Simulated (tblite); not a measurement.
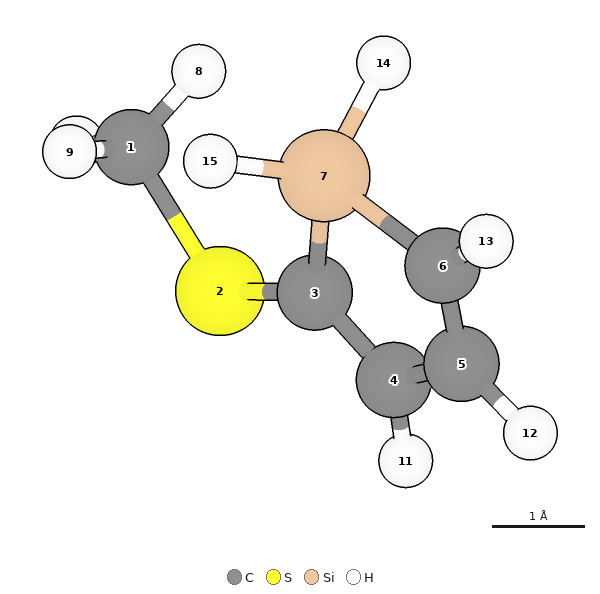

*The structure as given in the input (ball-and-stick view, seen at a tilt; atoms are numbered from 1 in the order of the input).*

# Geometry relaxation, with input and output: C5H8SSi

- system: C5H8SSi, SMILES CSC1=CC=C[SiH2]1
- method: GFN2-xTB geometry optimisation, gas phase (tblite 0.8.0)

It belongs to a series of runs on one base structure; here: H on C replaced by SCH3.

Input file
```
{"job": {"kind": "relax", "xc": "GFN2-xTB", "basis": "xTB"}, "charge": 0, "multiplicity": 1}
C      2.795100    -0.246400    -0.604600
S      1.546400     0.638100    -1.637500
C     -0.010900     0.382500    -0.813700
C     -1.186700     0.849100    -1.214800
C     -2.324300     0.529500    -0.408700
C     -2.152200    -0.194500     0.657500
Si    -0.337200    -0.567000     0.748000
H      2.457400    -1.299800    -0.523600
H      2.852700     0.251700     0.403500
H      3.750800    -0.141300    -1.134800
H     -1.257500     1.452200    -2.138700
H     -3.352100     0.879800    -0.681100
H     -2.916100    -0.508100     1.367200
H     -0.196500    -2.010400     0.552200
H      0.326900    -0.007500     1.901400
```

The first line tells a small driver script what to run in tblite; the rest is the geometry in Å.

Hardware: 1 CPU thread, shared host.

Command:
```bash
OMP_NUM_THREADS=1 python <driver script> task.json out
```

What the program printed
```
step      E/eV     max force
  0    -535.47169    3.341
  1    -535.61200    2.089
  2    -535.67786    0.464
  3    -535.70420    0.420
  4    -535.72897    0.560
  5    -535.74489    0.286
  6    -535.75516    0.238
  7    -535.76319    0.237
  8    -535.76996    0.226
  9    -535.77595    0.237
 10    -535.78112    0.188
 11    -535.78492    0.155
 12    -535.78725    0.140
 13    -535.78901    0.179
 14    -535.79055    0.150
 15    -535.79159    0.077
 16    -535.79219    0.056
 17    -535.79265    0.063
 18    -535.79310    0.075
 19    -535.79351    0.053
 20    -535.79380    0.039
 21    -535.79404    0.039
 22    -535.79433    0.063
 23    -535.79474    0.073
 24    -535.79518    0.067
 25    -535.79556    0.045
 26    -535.79586    0.045
 27    -535.79614    0.047
 28    -535.79637    0.043
 29    -535.79652    0.029
 30    -535.79661    0.030
 31    -535.79670    0.029
 32    -535.79683    0.044
 33    -535.79699    0.049
 34    -535.79713    0.031
 35    -535.79722    0.019
 36    -535.79726    0.017
 37    -535.79731    0.023
 38    -535.79736    0.026
 39    -535.79741    0.017
 40    -535.79743    0.011
 41    -535.79745    0.010
 42    -535.79746    0.010
 43    -535.79747    0.009
```

Trajectory as extended XYZ (Å, eV, eV/Å), 7 of the 44 frames kept, from step=0 to step=43
```
15
Properties=species:S:1:pos:R:3:forces:R:3 step=0 energy=-535.47169
C     2.7951   -0.2464   -0.6046   -0.5770   0.1810   0.6160
S     1.5464    0.6381   -1.6375   -0.3470  -0.0250   0.2180
C    -0.0109    0.3825   -0.8137    1.5750  -0.2590   0.0160
C    -1.1867    0.8491   -1.2148   -0.1960   1.1910  -1.8150
C    -2.3243    0.5295   -0.4087   -2.3770   1.5270  -1.7830
C    -2.1522   -0.1945    0.6575    0.3050  -1.2910   2.2720
Si   -0.3372   -0.5670    0.7480    0.3000  -1.0850   0.8410
H     2.4574   -1.2998   -0.5236    0.4500   0.6960   0.0500
H     2.8527    0.2517    0.4035   -0.0560  -0.6080  -1.0050
H     3.7508   -0.1413   -1.1348   -0.4660  -0.1450   0.2220
H    -1.2575    1.4522   -2.1387   -0.2620  -0.3320   0.6080
H    -3.3521    0.8798   -0.6811    0.9960  -0.0990  -0.1200
H    -2.9161   -0.5081    1.3672    0.1490   0.2180  -0.4270
H    -0.1965   -2.0104    0.5522    0.2590  -0.0540   0.0300
H     0.3269   -0.0075    1.9014    0.2480   0.0840   0.2760
15
Properties=species:S:1:pos:R:3:forces:R:3 step=7 energy=-535.76319
C     2.7353   -0.2257   -0.6107    0.0990  -0.0920   0.1170
S     1.5065    0.6512   -1.6294   -0.0130  -0.0440   0.0490
C    -0.0018    0.3676   -0.7924   -0.0140   0.0330  -0.0720
C    -1.1767    0.8632   -1.2419    0.0160  -0.0490   0.0870
C    -2.3379    0.5499   -0.4370    0.0930  -0.0940   0.1710
C    -2.1316   -0.1806    0.6749    0.0010   0.0580  -0.1680
Si   -0.3198   -0.6258    0.8034   -0.0120  -0.0090  -0.0490
H     2.4823   -1.2762   -0.5078   -0.1640  -0.0060  -0.0390
H     2.8307    0.2276    0.3723   -0.1390   0.0750  -0.0200
H     3.6899   -0.1487   -1.1243   -0.0650   0.0930  -0.1000
H    -1.2915    1.4598   -2.1357    0.0940  -0.0260   0.0290
H    -3.3125    0.9071   -0.7374    0.0120   0.0310  -0.0560
H    -2.9258   -0.4832    1.3328   -0.0750   0.0450   0.0120
H    -0.1264   -2.0648    0.5630    0.1490   0.1470   0.1120
H     0.3751   -0.0134    1.9426    0.0180  -0.1620  -0.0730
15
Properties=species:S:1:pos:R:3:forces:R:3 step=14 energy=-535.79055
C     2.7134   -0.2280   -0.6065    0.0290  -0.0080   0.0220
S     1.5006    0.6452   -1.6297   -0.1040   0.0520  -0.0940
C     0.0037    0.3599   -0.7888   -0.0430   0.0350  -0.0330
C    -1.1661    0.8611   -1.2375   -0.0270  -0.0100   0.0060
C    -2.3299    0.5535   -0.4394    0.0110  -0.0210   0.0250
C    -2.1383   -0.1838    0.6691    0.0210   0.0250  -0.0630
Si   -0.3238   -0.6316    0.8035    0.0000  -0.0180   0.0140
H     2.4415   -1.2735   -0.5102   -0.0310  -0.0280  -0.0070
H     2.7847    0.2400    0.3696   -0.0180   0.0130   0.0360
H     3.6547   -0.1314   -1.1371    0.0710  -0.0350   0.0350
H    -1.2666    1.4588   -2.1310    0.0460   0.0000   0.0000
H    -3.2944    0.9230   -0.7605   -0.0070   0.0020   0.0360
H    -2.9455   -0.4613    1.3258    0.0240  -0.0030  -0.0100
H    -0.0423   -2.0548    0.6042    0.0280   0.0000   0.0120
H     0.4038   -0.0692    1.9410    0.0010  -0.0020   0.0190
15
Properties=species:S:1:pos:R:3:forces:R:3 step=22 energy=-535.79433
C     2.7052   -0.2259   -0.6085    0.0040  -0.0220   0.0290
S     1.4939    0.6430   -1.6436   -0.0080   0.0320  -0.0540
C     0.0009    0.3613   -0.7930    0.0080   0.0180  -0.0360
C    -1.1685    0.8633   -1.2418    0.0140  -0.0030   0.0140
C    -2.3307    0.5561   -0.4408    0.0350  -0.0150   0.0240
C    -2.1313   -0.1873    0.6619    0.0000   0.0170  -0.0280
Si   -0.3161   -0.6326    0.8010   -0.0130  -0.0140   0.0030
H     2.4215   -1.2687   -0.5158   -0.0080  -0.0310   0.0140
H     2.7606    0.2441    0.3682   -0.0180   0.0030   0.0210
H     3.6618   -0.1430   -1.1158   -0.0160   0.0080  -0.0010
H    -1.2550    1.4627   -2.1355   -0.0210  -0.0020   0.0050
H    -3.2993    0.9283   -0.7471    0.0240   0.0010   0.0070
H    -2.9361   -0.4623    1.3215    0.0050  -0.0200   0.0160
H    -0.0159   -2.0545    0.6146    0.0040   0.0110  -0.0080
H     0.4045   -0.0765    1.9473   -0.0090   0.0170  -0.0050
15
Properties=species:S:1:pos:R:3:forces:R:3 step=29 energy=-535.79652
C     2.6894   -0.2304   -0.6037   -0.0020   0.0000   0.0020
S     1.4983    0.6402   -1.6633   -0.0110  -0.0200   0.0170
C     0.0067    0.3657   -0.8074    0.0050  -0.0080   0.0140
C    -1.1660    0.8682   -1.2444    0.0080   0.0040  -0.0050
C    -2.3209    0.5581   -0.4351   -0.0110   0.0100  -0.0200
C    -2.1180   -0.1946    0.6592   -0.0140  -0.0020  -0.0030
Si   -0.3028   -0.6314    0.7902    0.0080   0.0130  -0.0080
H     2.4013   -1.2728   -0.5117   -0.0010  -0.0050   0.0000
H     2.7233    0.2441    0.3721   -0.0030  -0.0040   0.0100
H     3.6554   -0.1505   -1.0923    0.0030   0.0040   0.0010
H    -1.2653    1.4668   -2.1373   -0.0020   0.0040   0.0040
H    -3.2887    0.9363   -0.7335   -0.0150   0.0030   0.0030
H    -2.9182   -0.4759    1.3215    0.0000  -0.0070   0.0130
H     0.0063   -2.0509    0.6127    0.0140  -0.0090  -0.0170
H     0.3946   -0.0651    1.9454    0.0200   0.0180  -0.0110
15
Properties=species:S:1:pos:R:3:forces:R:3 step=36 energy=-535.79726
C     2.6841   -0.2344   -0.5978   -0.0080   0.0000  -0.0050
S     1.4966    0.6307   -1.6662    0.0010   0.0030   0.0100
C     0.0050    0.3670   -0.8096    0.0010  -0.0080  -0.0040
C    -1.1677    0.8708   -1.2447    0.0000   0.0040  -0.0050
C    -2.3222    0.5589   -0.4348    0.0010   0.0070   0.0000
C    -2.1164   -0.1985    0.6563    0.0000   0.0000   0.0130
Si   -0.2995   -0.6302    0.7866    0.0050   0.0090  -0.0080
H     2.3973   -1.2775   -0.5083    0.0130  -0.0060  -0.0010
H     2.7097    0.2388    0.3790    0.0000   0.0000  -0.0040
H     3.6523   -0.1503   -1.0816    0.0020  -0.0030   0.0110
H    -1.2672    1.4713   -2.1361   -0.0070   0.0040  -0.0010
H    -3.2902    0.9407   -0.7296    0.0000  -0.0110   0.0090
H    -2.9107   -0.4824    1.3250   -0.0130   0.0050  -0.0090
H     0.0215   -2.0468    0.6014    0.0040   0.0010   0.0030
H     0.4030   -0.0501    1.9328    0.0030  -0.0040  -0.0080
15
Properties=species:S:1:pos:R:3:forces:R:3 step=43 energy=-535.79747
C     2.6827   -0.2366   -0.5960   -0.0020   0.0020  -0.0030
S     1.4968    0.6295   -1.6659    0.0090  -0.0020  -0.0020
C     0.0036    0.3663   -0.8128    0.0000   0.0000   0.0010
C    -1.1690    0.8724   -1.2455   -0.0040   0.0010  -0.0020
C    -2.3220    0.5596   -0.4337   -0.0040   0.0010  -0.0010
C    -2.1158   -0.1978    0.6574    0.0030  -0.0050   0.0050
Si   -0.2982   -0.6291    0.7841   -0.0040   0.0000   0.0060
H     2.3998   -1.2810   -0.5079    0.0010   0.0020  -0.0030
H     2.7048    0.2366    0.3808   -0.0010  -0.0040   0.0010
H     3.6527   -0.1505   -1.0758    0.0000   0.0030   0.0030
H    -1.2704    1.4741   -2.1359   -0.0030   0.0020  -0.0010
H    -3.2918    0.9386   -0.7259    0.0000   0.0000  -0.0030
H    -2.9127   -0.4824    1.3230    0.0060   0.0030  -0.0030
H     0.0271   -2.0449    0.5998   -0.0030   0.0000   0.0040
H     0.4082   -0.0468    1.9267    0.0010  -0.0030  -0.0030
```

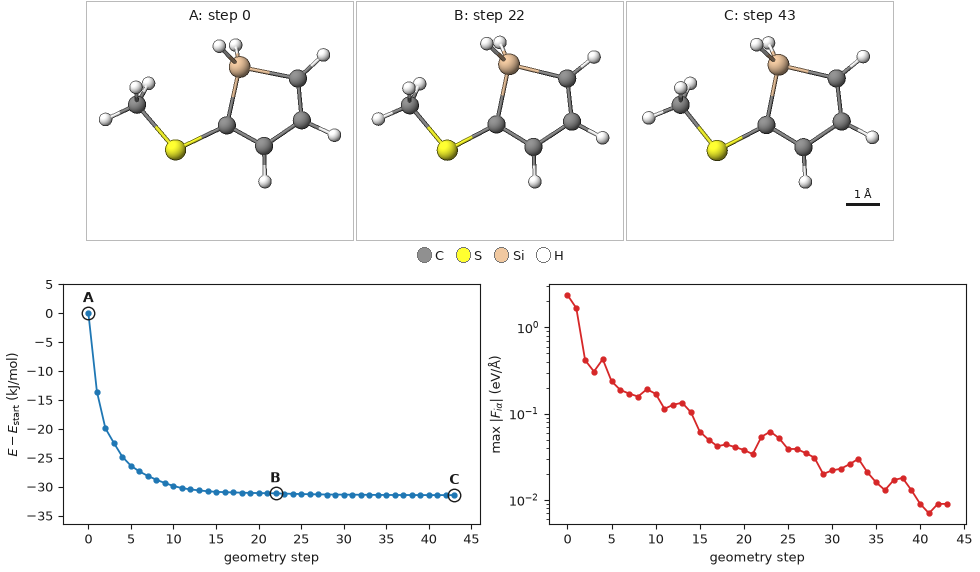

*Frames of the relaxation (ball-and-stick view, seen at a tilt) above the curves, on which the letters mark them (steps are counted from 0).*

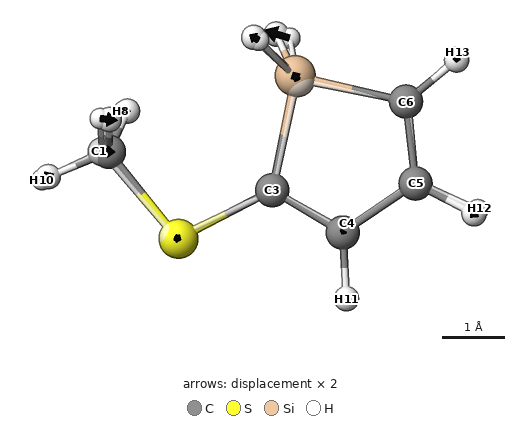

*Start (faint) and end (solid) with the displacements as black arrows, magnified 2 times (ball-and-stick view, seen at a tilt). The two geometries are laid on each other by the best rigid fit.*

The atom that moves furthest after the best rigid fit is H14 (0.23 Å). By element the largest moves are H 0.23 Å, C 0.11 Å, Si 0.08 Å, S 0.06 Å. Among the contacts that change: C3–Si7 1.857 → 1.906 Å, C5–C6 1.300 → 1.344 Å, S2–C3 1.780 → 1.740 Å, C1–H9 1.126 → 1.086 Å. Among the angles that change: C6–Si7–H14 106.6° → 115.5°, C5–C6–H13 127.0° → 122.5°, H14–Si7–H15 116.4° → 112.1°. After 43 geometry steps the energy has fallen by 31.4 kJ/mol. Largest force component: 2.4 eV/Å at the start, 0.009 eV/Å at the end. (Atoms are counted from 1 in the order of the input.)

Key numbers

| quantity | value |
| --- | --- |
| outcome | converged |
| total energy | −535.7975 eV |
| peak memory | 0.18 GiB |

Timing: the GFN2-xTB geometry optimisation behind this (15 atoms in its input) took 0.18 s of wall time on one thread of AMD EPYC 9R45. The machine was shared with other jobs.
